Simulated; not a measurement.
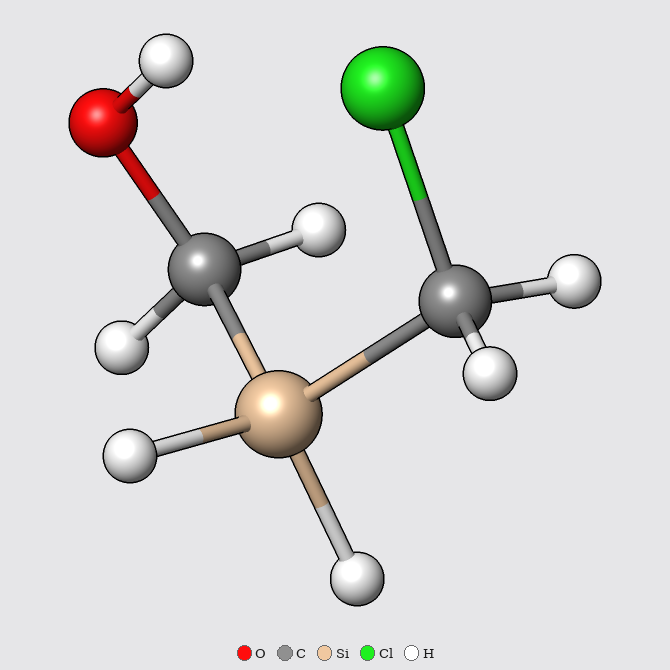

Sticks follow a distance rule. Harmonic vibrations computed with RKS PBE0-D4/def2-TZVP at a stationary point of the same level.

> Is this a minimum or a saddle point?

A minimum: no imaginary frequency, and the lowest mode lies at 66 cm⁻¹.

> List the wavenumbers.

30 modes: 66, 115, 156, 202, 282, 393, 517, 596, 616, 660, 770, 793, 816, 884, 927, 1081, 1127, 1180, 1199, 1291, 1402, 1432, 1463, 2201, 2240, 2981, 3079, 3089, 3152, 3817 cm⁻¹.

The PBE0-D4/def2-TZVP vibrational analysis behind this (12 atoms in its input) needed 2.5 min of wall time on 4 threads (processor not recorded). The program was a development build.
